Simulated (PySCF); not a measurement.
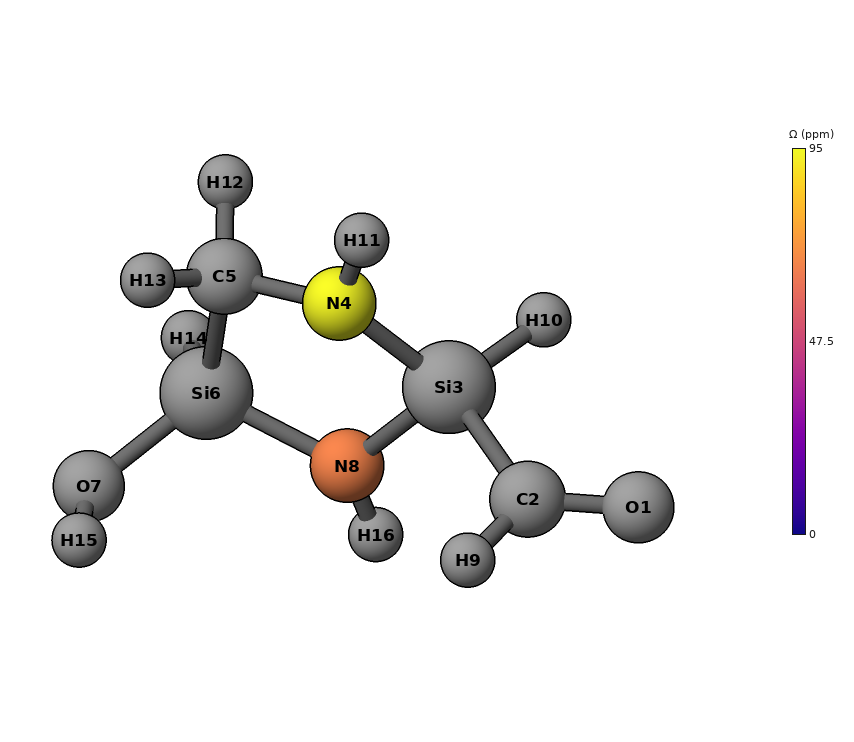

The N atoms are coloured by the span of their shielding tensor. The computed structure is the end point of a GFN2-xTB optimisation. No frequency run is at hand to confirm it as a minimum. Properties computed with GIAO PBE0/pcSseg-1 NMR shielding, non-relativistic, gas phase (PySCF 2.14.0). Principal shieldings σ11 ≤ σ22 ≤ σ33, span Ω = σ33 − σ11, skew κ = 3(σiso − σ22)/Ω.

Question: Which N atom has the most anisotropic shielding?

Answer: N4, with a span of 94 ppm.

Give the shielding tensors of the N atoms.

```csv
atom,σ11,σ22,σ33,σiso,Ω,κ
N4,211.4,249.1,304.9,255.2,93.5,0.19
N8,184.4,246.8,250.6,227.3,66.3,−0.88
```

Shieldings and span in ppm.

The geometry is semi-empirical. Around Si such bond lengths and angles can be off by a tenth of an ångström or more and by several degrees, and values that hang on the shape move with them.

The PBE0/pcSseg-1 NMR shielding run behind this (16 atoms in its input) needed 44 s of wall time on one thread of Arm Neoverse V1, with a peak memory of 0.84 GiB. The host was shared with other jobs, which can slow a run.
